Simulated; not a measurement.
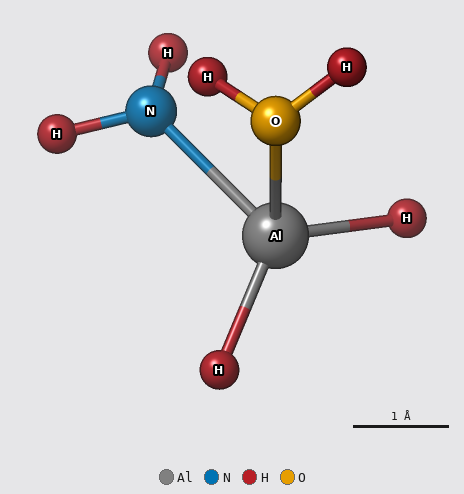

**Figure 1.** The structure as given in the input (ball-and-stick view, seen at a tilt). Sticks mark near contacts. Bond lengths as drawn: Al–H 1.59 to 1.60 Å, Al–N 1.91 Å, Al–O 1.94 Å, H–N 1.02 Å and H–O 0.96 to 1.11 Å.

## AlNH6O: molecular dynamics (part 1 of 5)

System: AlNH6O.
Method: RKS PBE0/def2-SVP.

It belongs to a series of runs on one base structure; here: dynamics from the highest image of the converged band.

Input file
```yaml
crystal:
  periodic: [false, false, false]
  atoms:
    - { symbol: Al, position_ang: [-0.021973, 0.185276, 0.160929] }
    - { symbol: "N", position_ang: [-0.021628, 0.096222, 2.072892] }
    - { symbol: H, position_ang: [-0.774304, -0.395058, 2.551699] }
    - { symbol: H, position_ang: [0.839577, -0.09349, 2.582195] }
    - { symbol: H, position_ang: [1.403011, 0.006042, -0.518806] }
    - { symbol: H, position_ang: [-1.381311, -0.344971, -0.487715] }
    - { symbol: O, position_ang: [-0.285585, 2.03532, 0.683944] }
    - { symbol: H, position_ang: [-1.111272, 2.505591, 0.525244] }
    - { symbol: H, position_ang: [-0.272713, 1.481569, 1.649519] }
basis:
  gaussian: { orbitals: def2-SVP }
hamiltonian:
  xc: pbe0
md:
  timestep: 0.5
  n_steps: 200
  ensemble: nve
  temperature: 100.0
  initial_velocities: maxwell_boltzmann
  seed: 6775
```

Run on 1 thread of Arm Neoverse V2, 24 GiB of memory available, shared host.

Run as:
```bash
dft run input.yaml --threads 1 --pin off --max-ram 2048MiB --backend cpu --events-out ev --progress --plain --runs-dir out
```

Log
```
Engine: dft, aarch64-unknown-linux-gnu
Functional definition: PBE0
  parameter a = 0.25
  parameter kappa = 0.804
  parameter beta = 0.06672455060314922
  exchange = (1 - a)*pbe_x(kappa = kappa, mu = beta*pi^2/3) + a*exact_x
  correlation = pbe_c(beta = beta)
799 factors; integrals over basis functions are off by at most 2.9e-4 eV
mean field evaluation 1: about -10214.1516 eV, gradient 6.0e1 eV
mean field evaluation 2: about -10207.2868 eV, gradient 8.1e1 eV
mean field evaluation 4: about -10220.9382 eV, gradient 1.4e0 eV
mean field evaluation 8: about -10220.9546 eV, gradient 1.2e-2 eV
mean field -10220.95461169 eV, -375.6131539677 hartree, gradient 1.3e-5 eV, S^2 0.000000; 0 other end points of the search recorded, 0 dependent functions left out
the calculation of the forces begins
reference -10220.95463979 eV, -375.6131550003 hartree; 17, 17 occupied and 59, 59 virtual orbitals, 799 factors
md step     0: t =     0.00 fs  T =   100.0 K  F+E_penalty+E_count = -10220.95461169 eV  E_kin = 0.090482 eV  conserved = -10220.86412969 eV  (23 SCF iters)
these checks for a lower state are left out or cut short: starts, cluster_reference, orbital_swaps, neighbouring_geometries, increment
799 factors; integrals over basis functions are off by at most 2.8e-4 eV
mean field evaluation 16: about -10220.9405 eV, gradient 1.9e-3 eV
mean field -10220.95277325 eV, -375.6130864064 hartree, gradient 5.3e-5 eV, S^2 0.000000; 0 other end points of the search recorded, 0 dependent functions left out
the calculation of the forces begins
reference -10220.95280130 eV, -375.6130874371 hartree; 17, 17 occupied and 59, 59 virtual orbitals, 799 factors
md step     1: t =     0.50 fs  T =    98.0 K  F+E_penalty+E_count = -10220.95277325 eV  E_kin = 0.088678 eV  conserved = -10220.86409550 eV  (25 SCF iters)
[... from here on the SCF iterations and repeated set-up lines of each step are left out, up to the last step ...]
md step     2: t =     1.00 fs  T =    93.0 K  F+E_penalty+E_count = -10220.94815736 eV  E_kin = 0.084145 eV  conserved = -10220.86401209 eV  (25 SCF iters)
md step     3: t =     1.50 fs  T =    86.4 K  F+E_penalty+E_count = -10220.94205417 eV  E_kin = 0.078145 eV  conserved = -10220.86390922 eV  (25 SCF iters)
md step     4: t =     2.00 fs  T =    79.8 K  F+E_penalty+E_count = -10220.93605139 eV  E_kin = 0.072225 eV  conserved = -10220.86382628 eV  (25 SCF iters)
md step     5: t =     2.50 fs  T =    74.8 K  F+E_penalty+E_count = -10220.93143184 eV  E_kin = 0.067640 eV  conserved = -10220.86379148 eV  (24 SCF iters)
md step     6: t =     3.00 fs  T =    71.8 K  F+E_penalty+E_count = -10220.92874157 eV  E_kin = 0.064935 eV  conserved = -10220.86380634 eV  (24 SCF iters)
md step     7: t =     3.50 fs  T =    70.6 K  F+E_penalty+E_count = -10220.92775538 eV  E_kin = 0.063907 eV  conserved = -10220.86384872 eV  (24 SCF iters)
md step     8: t =     4.00 fs  T =    70.7 K  F+E_penalty+E_count = -10220.92782048 eV  E_kin = 0.063934 eV  conserved = -10220.86388598 eV  (25 SCF iters)
md step     9: t =     4.50 fs  T =    71.2 K  F+E_penalty+E_count = -10220.92835276 eV  E_kin = 0.064458 eV  conserved = -10220.86389510 eV  (25 SCF iters)
md step    10: t =     5.00 fs  T =    72.2 K  F+E_penalty+E_count = -10220.92919633 eV  E_kin = 0.065324 eV  conserved = -10220.86387226 eV  (25 SCF iters)
md step    11: t =     5.50 fs  T =    73.9 K  F+E_penalty+E_count = -10220.93069099 eV  E_kin = 0.066860 eV  conserved = -10220.86383084 eV  (25 SCF iters)
md step    12: t =     6.00 fs  T =    77.0 K  F+E_penalty+E_count = -10220.93347220 eV  E_kin = 0.069680 eV  conserved = -10220.86379174 eV  (25 SCF iters)
md step    13: t =     6.50 fs  T =    82.2 K  F+E_penalty+E_count = -10220.93814692 eV  E_kin = 0.074374 eV  conserved = -10220.86377295 eV  (25 SCF iters)
md step    14: t =     7.00 fs  T =    89.8 K  F+E_penalty+E_count = -10220.94500848 eV  E_kin = 0.081225 eV  conserved = -10220.86378329 eV  (24 SCF iters)
md step    15: t =     7.50 fs  T =    99.6 K  F+E_penalty+E_count = -10220.95390216 eV  E_kin = 0.090084 eV  conserved = -10220.86381855 eV  (23 SCF iters)
md step    16: t =     8.00 fs  T =   111.0 K  F+E_penalty+E_count = -10220.96429001 eV  E_kin = 0.100426 eV  conserved = -10220.86386411 eV  (24 SCF iters)
md step    17: t =     8.50 fs  T =   123.3 K  F+E_penalty+E_count = -10220.97548821 eV  E_kin = 0.111589 eV  conserved = -10220.86389948 eV  (23 SCF iters)
md step    18: t =     9.00 fs  T =   136.0 K  F+E_penalty+E_count = -10220.98699913 eV  E_kin = 0.123093 eV  conserved = -10220.86390647 eV  (25 SCF iters)
md step    19: t =     9.50 fs  T =   149.1 K  F+E_penalty+E_count = -10220.99880932 eV  E_kin = 0.134931 eV  conserved = -10220.86387814 eV  (24 SCF iters)
md step    20: t =    10.00 fs  T =   163.2 K  F+E_penalty+E_count = -10221.01150366 eV  E_kin = 0.147676 eV  conserved = -10220.86382802 eV  (24 SCF iters)
md step    21: t =    10.50 fs  T =   179.3 K  F+E_penalty+E_count = -10221.02606675 eV  E_kin = 0.162275 eV  conserved = -10220.86379211 eV  (23 SCF iters)
md step    22: t =    11.00 fs  T =   198.4 K  F+E_penalty+E_count = -10221.04335077 eV  E_kin = 0.179532 eV  conserved = -10220.86381880 eV  (23 SCF iters)
md step    23: t =    11.50 fs  T =   220.4 K  F+E_penalty+E_count = -10221.06336949 eV  E_kin = 0.199424 eV  conserved = -10220.86394587 eV  (26 SCF iters)
md step    24: t =    12.00 fs  T =   243.8 K  F+E_penalty+E_count = -10221.08476818 eV  E_kin = 0.220597 eV  conserved = -10220.86417100 eV  (27 SCF iters)
md step    25: t =    12.50 fs  T =   265.8 K  F+E_penalty+E_count = -10221.10490352 eV  E_kin = 0.240474 eV  conserved = -10220.86442914 eV  (27 SCF iters)
md step    26: t =    13.00 fs  T =   283.2 K  F+E_penalty+E_count = -10221.12084141 eV  E_kin = 0.256247 eV  conserved = -10220.86459405 eV  (27 SCF iters)
md step    27: t =    13.50 fs  T =   294.7 K  F+E_penalty+E_count = -10221.13118515 eV  E_kin = 0.266657 eV  conserved = -10220.86452816 eV  (26 SCF iters)
md step    28: t =    14.00 fs  T =   302.6 K  F+E_penalty+E_count = -10221.13794766 eV  E_kin = 0.273761 eV  conserved = -10220.86418652 eV  (26 SCF iters)
md step    29: t =    14.50 fs  T =   313.0 K  F+E_penalty+E_count = -10221.14695601 eV  E_kin = 0.283235 eV  conserved = -10220.86372149 eV  (27 SCF iters)
md step    30: t =    15.00 fs  T =   333.7 K  F+E_penalty+E_count = -10221.16541641 eV  E_kin = 0.301961 eV  conserved = -10220.86345522 eV  (27 SCF iters)
md step    31: t =    15.50 fs  T =   368.7 K  F+E_penalty+E_count = -10221.19722559 eV  E_kin = 0.333575 eV  conserved = -10220.86365021 eV  (27 SCF iters)
md step    32: t =    16.00 fs  T =   414.5 K  F+E_penalty+E_count = -10221.23931699 eV  E_kin = 0.375055 eV  conserved = -10220.86426239 eV  (27 SCF iters)
md step    33: t =    16.50 fs  T =   461.4 K  F+E_penalty+E_count = -10221.28241071 eV  E_kin = 0.417451 eV  conserved = -10220.86495953 eV  (27 SCF iters)
md step    34: t =    17.00 fs  T =   497.9 K  F+E_penalty+E_count = -10221.31586897 eV  E_kin = 0.450479 eV  conserved = -10220.86539046 eV  (27 SCF iters)
md step    35: t =    17.50 fs  T =   516.7 K  F+E_penalty+E_count = -10221.33292118 eV  E_kin = 0.467514 eV  conserved = -10220.86540724 eV  (27 SCF iters)
md step    36: t =    18.00 fs  T =   517.2 K  F+E_penalty+E_count = -10221.33303709 eV  E_kin = 0.467962 eV  conserved = -10220.86507489 eV  (27 SCF iters)
md step    37: t =    18.50 fs  T =   504.6 K  F+E_penalty+E_count = -10221.32113139 eV  E_kin = 0.456573 eV  conserved = -10220.86455802 eV  (27 SCF iters)
md step    38: t =    19.00 fs  T =   487.5 K  F+E_penalty+E_count = -10221.30514775 eV  E_kin = 0.441129 eV  conserved = -10220.86401866 eV  (25 SCF iters)
md step    39: t =    19.50 fs  T =   475.2 K  F+E_penalty+E_count = -10221.29352905 eV  E_kin = 0.429951 eV  conserved = -10220.86357827 eV  (27 SCF iters)
md step    40: t =    20.00 fs  T =   475.1 K  F+E_penalty+E_count = -10221.29323862 eV  E_kin = 0.429920 eV  conserved = -10220.86331882 eV  (27 SCF iters)
md step    41: t =    20.50 fs  T =   491.9 K  F+E_penalty+E_count = -10221.30839442 eV  E_kin = 0.445101 eV  conserved = -10220.86329340 eV  (27 SCF iters)
md step    42: t =    21.00 fs  T =   525.9 K  F+E_penalty+E_count = -10221.33939934 eV  E_kin = 0.475870 eV  conserved = -10220.86352914 eV  (26 SCF iters)
md step    43: t =    21.50 fs  T =   573.1 K  F+E_penalty+E_count = -10221.38254104 eV  E_kin = 0.518521 eV  conserved = -10220.86401963 eV  (27 SCF iters)
md step    44: t =    22.00 fs  T =   625.0 K  F+E_penalty+E_count = -10221.43021468 eV  E_kin = 0.565517 eV  conserved = -10220.86469762 eV  (27 SCF iters)
md step    45: t =    22.50 fs  T =   670.6 K  F+E_penalty+E_count = -10221.47215944 eV  E_kin = 0.606761 eV  conserved = -10220.86539884 eV  (28 SCF iters)
md step    46: t =    23.00 fs  T =   698.9 K  F+E_penalty+E_count = -10221.49822152 eV  E_kin = 0.632384 eV  conserved = -10220.86583766 eV  (27 SCF iters)
md step    47: t =    23.50 fs  T =   704.1 K  F+E_penalty+E_count = -10221.50280096 eV  E_kin = 0.637114 eV  conserved = -10220.86568665 eV  (27 SCF iters)
md step    48: t =    24.00 fs  T =   690.5 K  F+E_penalty+E_count = -10221.48957182 eV  E_kin = 0.624745 eV  conserved = -10220.86482698 eV  (27 SCF iters)
md step    49: t =    24.50 fs  T =   673.1 K  F+E_penalty+E_count = -10221.47265922 eV  E_kin = 0.609006 eV  conserved = -10220.86365364 eV  (27 SCF iters)
md step    50: t =    25.00 fs  T =   671.1 K  F+E_penalty+E_count = -10221.47021473 eV  E_kin = 0.607224 eV  conserved = -10220.86299034 eV  (27 SCF iters)
md step    51: t =    25.50 fs  T =   695.0 K  F+E_penalty+E_count = -10221.49222657 eV  E_kin = 0.628831 eV  conserved = -10220.86339531 eV  (27 SCF iters)
md step    52: t =    26.00 fs  T =   738.2 K  F+E_penalty+E_count = -10221.53252931 eV  E_kin = 0.667962 eV  conserved = -10220.86456714 eV  (26 SCF iters)
md step    53: t =    26.50 fs  T =   781.9 K  F+E_penalty+E_count = -10221.57313605 eV  E_kin = 0.707472 eV  conserved = -10220.86566449 eV  (27 SCF iters)
md step    54: t =    27.00 fs  T =   807.3 K  F+E_penalty+E_count = -10221.59654253 eV  E_kin = 0.730452 eV  conserved = -10220.86609069 eV  (26 SCF iters)
md step    55: t =    27.50 fs  T =   805.9 K  F+E_penalty+E_count = -10221.59499444 eV  E_kin = 0.729185 eV  conserved = -10220.86580899 eV  (27 SCF iters)
md step    56: t =    28.00 fs  T =   780.9 K  F+E_penalty+E_count = -10221.57169065 eV  E_kin = 0.706575 eV  conserved = -10220.86511594 eV  (27 SCF iters)
md step    57: t =    28.50 fs  T =   743.1 K  F+E_penalty+E_count = -10221.53666825 eV  E_kin = 0.672329 eV  conserved = -10220.86433918 eV  (24 SCF iters)
md step    58: t =    29.00 fs  T =   705.2 K  F+E_penalty+E_count = -10221.50177152 eV  E_kin = 0.638068 eV  conserved = -10220.86370348 eV  (27 SCF iters)
md step    59: t =    29.50 fs  T =   678.2 K  F+E_penalty+E_count = -10221.47695795 eV  E_kin = 0.613631 eV  conserved = -10220.86332721 eV  (27 SCF iters)
md step    60: t =    30.00 fs  T =   668.6 K  F+E_penalty+E_count = -10221.46822217 eV  E_kin = 0.604965 eV  conserved = -10220.86325731 eV  (27 SCF iters)
md step    61: t =    30.50 fs  T =   677.7 K  F+E_penalty+E_count = -10221.47671119 eV  E_kin = 0.613214 eV  conserved = -10220.86349766 eV  (27 SCF iters)
md step    62: t =    31.00 fs  T =   701.4 K  F+E_penalty+E_count = -10221.49863428 eV  E_kin = 0.634616 eV  conserved = -10220.86401781 eV  (27 SCF iters)
md step    63: t =    31.50 fs  T =   730.7 K  F+E_penalty+E_count = -10221.52584753 eV  E_kin = 0.661112 eV  conserved = -10220.86473514 eV  (27 SCF iters)
md step    64: t =    32.00 fs  T =   753.6 K  F+E_penalty+E_count = -10221.54736947 eV  E_kin = 0.681898 eV  conserved = -10220.86547192 eV  (27 SCF iters)
md step    65: t =    32.50 fs  T =   758.7 K  F+E_penalty+E_count = -10221.55240238 eV  E_kin = 0.686480 eV  conserved = -10220.86592231 eV  (27 SCF iters)
md step    66: t =    33.00 fs  T =   739.8 K  F+E_penalty+E_count = -10221.53514653 eV  E_kin = 0.669419 eV  conserved = -10220.86572755 eV  (26 SCF iters)
md step    67: t =    33.50 fs  T =   702.0 K  F+E_penalty+E_count = -10221.49996898 eV  E_kin = 0.635208 eV  conserved = -10220.86476073 eV  (26 SCF iters)
md step    68: t =    34.00 fs  T =   662.2 K  F+E_penalty+E_count = -10221.46261082 eV  E_kin = 0.599133 eV  conserved = -10220.86347757 eV  (27 SCF iters)
md step    69: t =    34.50 fs  T =   641.0 K  F+E_penalty+E_count = -10221.44278794 eV  E_kin = 0.579981 eV  conserved = -10220.86280705 eV  (27 SCF iters)
md step    70: t =    35.00 fs  T =   648.9 K  F+E_penalty+E_count = -10221.45049854 eV  E_kin = 0.587167 eV  conserved = -10220.86333181 eV  (27 SCF iters)
md step    71: t =    35.50 fs  T =   677.6 K  F+E_penalty+E_count = -10221.47774342 eV  E_kin = 0.613106 eV  conserved = -10220.86463791 eV  (26 SCF iters)
md step    72: t =    36.00 fs  T =   705.9 K  F+E_penalty+E_count = -10221.50449334 eV  E_kin = 0.638737 eV  conserved = -10220.86575679 eV  (27 SCF iters)
md step    73: t =    36.50 fs  T =   714.8 K  F+E_penalty+E_count = -10221.51287271 eV  E_kin = 0.646799 eV  conserved = -10220.86607348 eV  (27 SCF iters)
md step    74: t =    37.00 fs  T =   697.5 K  F+E_penalty+E_count = -10221.49677703 eV  E_kin = 0.631152 eV  conserved = -10220.86562458 eV  (27 SCF iters)
md step    75: t =    37.50 fs  T =   660.0 K  F+E_penalty+E_count = -10221.46201970 eV  E_kin = 0.597225 eV  conserved = -10220.86479476 eV  (24 SCF iters)
md step    76: t =    38.00 fs  T =   615.5 K  F+E_penalty+E_count = -10221.42084714 eV  E_kin = 0.556879 eV  conserved = -10220.86396848 eV  (27 SCF iters)
md step    77: t =    38.50 fs  T =   577.6 K  F+E_penalty+E_count = -10221.38597766 eV  E_kin = 0.522594 eV  conserved = -10220.86338340 eV  (27 SCF iters)
md step    78: t =    39.00 fs  T =   556.5 K  F+E_penalty+E_count = -10221.36665126 eV  E_kin = 0.503517 eV  conserved = -10220.86313420 eV  (27 SCF iters)
md step    79: t =    39.50 fs  T =   556.7 K  F+E_penalty+E_count = -10221.36689224 eV  E_kin = 0.503668 eV  conserved = -10220.86322392 eV  (26 SCF iters)
md step    80: t =    40.00 fs  T =   576.6 K  F+E_penalty+E_count = -10221.38530369 eV  E_kin = 0.521691 eV  conserved = -10220.86361235 eV  (27 SCF iters)
md step    81: t =    40.50 fs  T =   609.5 K  F+E_penalty+E_count = -10221.41569762 eV  E_kin = 0.551466 eV  conserved = -10220.86423173 eV  (27 SCF iters)
md step    82: t =    41.00 fs  T =   644.7 K  F+E_penalty+E_count = -10221.44830708 eV  E_kin = 0.583345 eV  conserved = -10220.86496256 eV  (27 SCF iters)
md step    83: t =    41.50 fs  T =   670.1 K  F+E_penalty+E_count = -10221.47190231 eV  E_kin = 0.606317 eV  conserved = -10220.86558574 eV  (27 SCF iters)
md step    84: t =    42.00 fs  T =   675.9 K  F+E_penalty+E_count = -10221.47739339 eV  E_kin = 0.611612 eV  conserved = -10220.86578102 eV  (27 SCF iters)
md step    85: t =    42.50 fs  T =   660.3 K  F+E_penalty+E_count = -10221.46270164 eV  E_kin = 0.597423 eV  conserved = -10220.86527872 eV  (27 SCF iters)
md step    86: t =    43.00 fs  T =   632.4 K  F+E_penalty+E_count = -10221.43640980 eV  E_kin = 0.572226 eV  conserved = -10220.86418362 eV  (26 SCF iters)
md step    87: t =    43.50 fs  T =   610.5 K  F+E_penalty+E_count = -10221.41556310 eV  E_kin = 0.552399 eV  conserved = -10220.86316459 eV  (27 SCF iters)
md step    88: t =    44.00 fs  T =   610.6 K  F+E_penalty+E_count = -10221.41548632 eV  E_kin = 0.552451 eV  conserved = -10220.86303502 eV  (27 SCF iters)
md step    89: t =    44.50 fs  T =   634.5 K  F+E_penalty+E_count = -10221.43804565 eV  E_kin = 0.574105 eV  conserved = -10220.86394101 eV  (27 SCF iters)
md step    90: t =    45.00 fs  T =   668.0 K  F+E_penalty+E_count = -10221.46961377 eV  E_kin = 0.604433 eV  conserved = -10220.86518118 eV  (27 SCF iters)
md step    91: t =    45.50 fs  T =   691.0 K  F+E_penalty+E_count = -10221.49115062 eV  E_kin = 0.625223 eV  conserved = -10220.86592761 eV  (27 SCF iters)
md step    92: t =    46.00 fs  T =   690.3 K  F+E_penalty+E_count = -10221.49049601 eV  E_kin = 0.624608 eV  conserved = -10220.86588761 eV  (26 SCF iters)
md step    93: t =    46.50 fs  T =   665.3 K  F+E_penalty+E_count = -10221.46727311 eV  E_kin = 0.601982 eV  conserved = -10220.86529142 eV  (24 SCF iters)
md step    94: t =    47.00 fs  T =   624.9 K  F+E_penalty+E_count = -10221.42994276 eV  E_kin = 0.565408 eV  conserved = -10220.86453525 eV  (27 SCF iters)
md step    95: t =    47.50 fs  T =   581.3 K  F+E_penalty+E_count = -10221.38993307 eV  E_kin = 0.526017 eV  conserved = -10220.86391640 eV  (27 SCF iters)
md step    96: t =    48.00 fs  T =   545.3 K  F+E_penalty+E_count = -10221.35692462 eV  E_kin = 0.493361 eV  conserved = -10220.86356359 eV  (27 SCF iters)
md step    97: t =    48.50 fs  T =   522.9 K  F+E_penalty+E_count = -10221.33659456 eV  E_kin = 0.473110 eV  conserved = -10220.86348433 eV  (26 SCF iters)
md step    98: t =    49.00 fs  T =   515.7 K  F+E_penalty+E_count = -10221.33027948 eV  E_kin = 0.466641 eV  conserved = -10220.86363885 eV  (27 SCF iters)
md step    99: t =    49.50 fs  T =   521.1 K  F+E_penalty+E_count = -10221.33550611 eV  E_kin = 0.471520 eV  conserved = -10220.86398612 eV  (27 SCF iters)
md step   100: t =    50.00 fs  T =   532.9 K  F+E_penalty+E_count = -10221.34670269 eV  E_kin = 0.482223 eV  conserved = -10220.86447960 eV  (27 SCF iters)
md step   101: t =    50.50 fs  T =   542.8 K  F+E_penalty+E_count = -10221.35612223 eV  E_kin = 0.491100 eV  conserved = -10220.86502244 eV  (27 SCF iters)
md step   102: t =    51.00 fs  T =   541.7 K  F+E_penalty+E_count = -10221.35558960 eV  E_kin = 0.490170 eV  conserved = -10220.86541915 eV  (27 SCF iters)
md step   103: t =    51.50 fs  T =   524.2 K  F+E_penalty+E_count = -10221.33966220 eV  E_kin = 0.474264 eV  conserved = -10220.86539828 eV  (27 SCF iters)
md step   104: t =    52.00 fs  T =   491.7 K  F+E_penalty+E_count = -10221.30965412 eV  E_kin = 0.444867 eV  conserved = -10220.86478690 eV  (27 SCF iters)
md step   105: t =    52.50 fs  T =   455.3 K  F+E_penalty+E_count = -10221.27579338 eV  E_kin = 0.412003 eV  conserved = -10220.86379069 eV  (27 SCF iters)
md step   106: t =    53.00 fs  T =   431.7 K  F+E_penalty+E_count = -10221.25363762 eV  E_kin = 0.390588 eV  conserved = -10220.86304934 eV  (27 SCF iters)
md step   107: t =    53.50 fs  T =   432.5 K  F+E_penalty+E_count = -10221.25446169 eV  E_kin = 0.391302 eV  conserved = -10220.86316007 eV  (27 SCF iters)
md step   108: t =    54.00 fs  T =   456.0 K  F+E_penalty+E_count = -10221.27665803 eV  E_kin = 0.412602 eV  conserved = -10220.86405604 eV  (26 SCF iters)
md step   109: t =    54.50 fs  T =   488.1 K  F+E_penalty+E_count = -10221.30671749 eV  E_kin = 0.441662 eV  conserved = -10220.86505569 eV  (26 SCF iters)
md step   110: t =    55.00 fs  T =   512.3 K  F+E_penalty+E_count = -10221.32909043 eV  E_kin = 0.463557 eV  conserved = -10220.86553364 eV  (27 SCF iters)
md step   111: t =    55.50 fs  T =   519.7 K  F+E_penalty+E_count = -10221.33562203 eV  E_kin = 0.470255 eV  conserved = -10220.86536696 eV  (24 SCF iters)
```

The PBE0/def2-SVP dynamics run behind this (9 atoms in its input) took 6.7 min (wall time) on one thread of Arm Neoverse V2. The machine was shared, and the program was a development build.
